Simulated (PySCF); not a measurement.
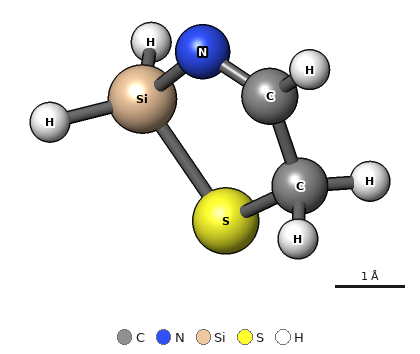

Figure 1. The input geometry (ball-and-stick view, seen at a tilt).

# Energy and gradient calculation of C₂H₅NSSi

C₂H₅NSSi, SMILES C1=N[SiH2]SC1, computed with SVWN5/pcseg-1, RKS (PySCF 2.14.0).

The geometry comes from this level: GFN2-xTB.

**The input (job.py)**
```python
import pyscf.grad
from pyscf import gto, dft

mol = gto.M(
    atom='mol.xyz',
    max_memory=1860,
    charge=0,
    basis='pcseg-1',
    verbose=3,
)

mf = dft.RKS(mol, xc='svwn')
mf.conv_tol = 1e-10
mf.grids.level = 5
mf.kernel()
if not mf.converged:
    mf = mf.newton().run(mf.mo_coeff, mf.mo_occ)

energy = mf.e_tot
print('E(%s) = %.9f' % ('SVWN5', energy))
grad = mf.Gradients().kernel()
dip = mf.dip_moment()
pop, q = mf.mulliken_pop()
```

**File mol.xyz**
```
10
C2H5NSSi
C     -0.526700     0.713540     0.748700
N     -0.387070    -0.460770     1.167190
Si     0.393870    -1.587740     0.103820
S      0.720930    -0.184940    -1.509970
C     -0.065680     1.179020    -0.592410
H     -1.008860     1.457460     1.378070
H      1.657260    -2.025150     0.668200
H     -0.529210    -2.631910    -0.301160
H      0.656010     1.990940    -0.486390
H     -0.910560     1.549540    -1.176050
```

Launched with:
```bash
OMP_NUM_THREADS=1 python job.py
```

**What the program printed**
```
converged SCF energy = -817.938785920801
E(SVWN5) = -817.938785921
--------------- RKS gradients ---------------
         x                y                z
0 C    -0.0046808079    -0.0055652044     0.0141301395
1 N     0.0037019442     0.0174904180    -0.0191923522
2 Si     0.0020296529    -0.0256258966     0.0112105008
3 S    -0.0034591215    -0.0001905697     0.0079024281
4 C    -0.0036907695     0.0157560397    -0.0012556657
5 H     0.0079692221    -0.0132495055    -0.0097409869
6 H    -0.0137883279     0.0107762808    -0.0082223013
7 H     0.0089465464     0.0169704863     0.0017754649
8 H    -0.0065826851    -0.0104226437    -0.0018337948
9 H     0.0095527229    -0.0059321828     0.0052260609
----------------------------------------------
Dipole moment(X, Y, Z, Debye): -0.46917,  1.16231,  0.31230
 ** Mulliken pop  **
pop of  0 C 1s            1.99225
pop of  0 C 2s            0.75583
pop of  0 C 3s            0.39824
pop of  0 C 2px           0.59360
pop of  0 C 2py           0.77270
pop of  0 C 2pz           0.72841
pop of  0 C 3px           0.28471
pop of  0 C 3py           0.16602
pop of  0 C 3pz           0.23965
pop of  0 C 3dxy          0.01374
pop of  0 C 3dyz          0.02274
pop of  0 C 3dz^2         0.01227
pop of  0 C 3dxz          0.00517
pop of  0 C 3dx2-y2       0.00840
pop of  1 N 1s            1.99372
pop of  1 N 2s            0.84601
pop of  1 N 3s            0.75318
pop of  1 N 2px           0.71305
pop of  1 N 2py           0.81394
pop of  1 N 2pz           0.90692
pop of  1 N 3px           0.45832
pop of  1 N 3py           0.29309
pop of  1 N 3pz           0.53668
pop of  1 N 3dxy          0.00512
pop of  1 N 3dyz          0.00810
pop of  1 N 3dz^2         0.00441
pop of  1 N 3dxz          0.00368
pop of  1 N 3dx2-y2       0.00367
pop of  2 Si 1s           1.99968
pop of  2 Si 2s           1.98427
pop of  2 Si 3s           1.02798
pop of  2 Si 4s           0.19422
pop of  2 Si 2px          1.99243
pop of  2 Si 2py          1.99182
pop of  2 Si 2pz          1.99091
pop of  2 Si 3px          0.75178
pop of  2 Si 3py          0.72556
pop of  2 Si 3pz          0.59318
pop of  2 Si 4px          0.08494
pop of  2 Si 4py          0.00790
pop of  2 Si 4pz          0.03699
pop of  2 Si 3dxy         0.06177
pop of  2 Si 3dyz         0.05499
pop of  2 Si 3dz^2        0.03396
pop of  2 Si 3dxz         0.03815
pop of  2 Si 3dx2-y2      0.02753
pop of  3 S 1s            1.99973
pop of  3 S 2s            1.98699
pop of  3 S 3s            1.23396
pop of  3 S 4s            0.65154
pop of  3 S 2px           1.99408
pop of  3 S 2py           1.99183
pop of  3 S 2pz           1.99317
pop of  3 S 3px           1.22672
pop of  3 S 3py           0.92857
pop of  3 S 3pz           1.11492
pop of  3 S 4px           0.49150
pop of  3 S 4py           0.17196
pop of  3 S 4pz           0.34831
pop of  3 S 3dxy          0.01204
pop of  3 S 3dyz          0.02515
pop of  3 S 3dz^2         0.00835
pop of  3 S 3dxz          0.00892
pop of  3 S 3dx2-y2       0.00691
pop of  4 C 1s            1.99203
pop of  4 C 2s            0.74124
pop of  4 C 3s            0.43704
pop of  4 C 2px           0.73707
pop of  4 C 2py           0.70703
pop of  4 C 2pz           0.71907
pop of  4 C 3px           0.37310
pop of  4 C 3py           0.33125
pop of  4 C 3pz           0.28275
pop of  4 C 3dxy          0.00826
pop of  4 C 3dyz          0.00631
pop of  4 C 3dz^2         0.00718
pop of  4 C 3dxz          0.00660
pop of  4 C 3dx2-y2       0.00415
pop of  5 H 1s            0.74204
pop of  5 H 2s            0.11351
pop of  5 H 2px           0.00433
pop of  5 H 2py           0.00597
pop of  5 H 2pz           0.00540
pop of  6 H 1s            0.72887
pop of  6 H 2s            0.28751
pop of  6 H 2px           0.00477
pop of  6 H 2py           0.00098
pop of  6 H 2pz           0.00124
pop of  7 H 1s            0.72882
pop of  7 H 2s            0.28765
pop of  7 H 2px           0.00277
pop of  7 H 2py           0.00335
pop of  7 H 2pz           0.00086
pop of  8 H 1s            0.71957
pop of  8 H 2s            0.06451
pop of  8 H 2px           0.00684
pop of  8 H 2py           0.00723
pop of  8 H 2pz           0.00323
pop of  9 H 1s            0.71946
pop of  9 H 2s            0.06439
pop of  9 H 2px           0.00772
pop of  9 H 2py           0.00408
pop of  9 H 2pz           0.00550
 ** Mulliken atomic charges  **
charge of    0C =      0.00628
charge of    1N =     -0.33990
charge of    2Si =      0.40195
charge of    3S =     -0.19466
charge of    4C =     -0.35308
charge of    5H =      0.12875
charge of    6H =     -0.02336
charge of    7H =     -0.02346
charge of    8H =      0.19862
charge of    9H =      0.19885
```

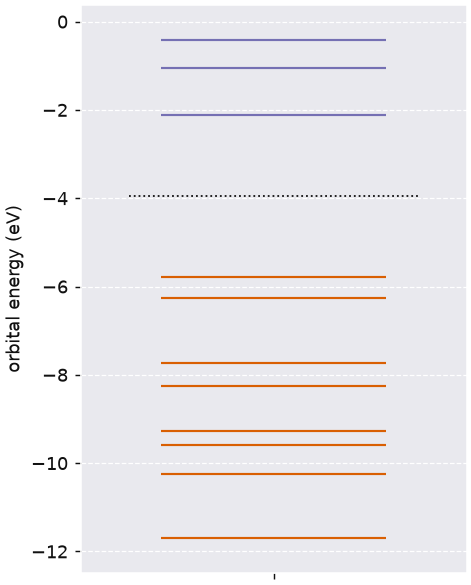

Figure 2. Orbital energies near the frontier; the dotted line parts filled from empty levels, and levels within 0.02 eV of each other stand side by side. Highest filled −5.78 eV, lowest empty −2.12 eV, 3.66 eV apart.

**Summary**

| quantity | value |
| --- | --- |
| outcome | converged |
| total energy | −817.938786 hartree |
| basis functions | 103 |
| largest force | 1.442 eV/Å |
| HOMO | −5.78 eV |
| LUMO | −2.12 eV |
| dipole moment | 1.29 D |
| hardware | 1 thread of Intel Xeon @ 2.50GHz (Skylake/Cascade Lake), 189 GiB of memory available, shared host |
| wall time | 78 s |
| peak memory | 0.58 GiB |
